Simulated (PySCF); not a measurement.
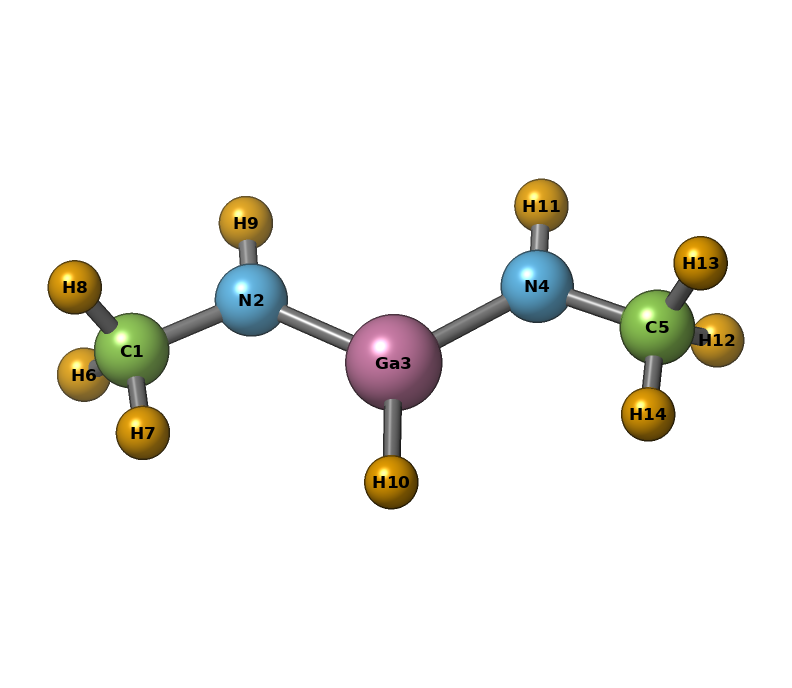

The geometry was computed by an optimisation with GFN2-xTB. No frequency run is at hand to confirm it as a minimum. Properties computed with B3LYP/pcJ-1 (pcSseg-1 on Ga) indirect spin-spin coupling, non-relativistic, gas phase (PySCF 2.14.0). Isotopes: 13C, 1H, 15N.

Give the spin–spin coupling constants of these pairs, with the number of bonds between them: C1/N2, N4/C5, N2/H7, N2/N4, N2/H10, N4/H14, N4/H10, C1/N4, N2/H11, N2/C5, N4/H9.

```
   pair  bonds apart  J (Hz)
 C1, N2            1    −8.3
 N4, C5            1    −8.4
 N2, H7            2    −0.8
 N2, N4            2     2.3
N2, H10            2   −18.2
N4, H14            2    −0.8
N4, H10            2   −18.3
 C1, N4            3    −1.5
N2, H11            3     0.8
 N2, C5            3    −1.4
 N4, H9            3     0.8
```

The geometry is semi-empirical. Around Ga such bond lengths and angles can be off by a tenth of an ångström or more and by several degrees, and values that hang on the shape move with them.

Time and hardware: the PySCF run behind this (14 atoms in its input) took 97 s of wall time on one thread of Arm Neoverse N1, with a peak memory of 1 GiB. The host was shared with other jobs, which can slow a run.
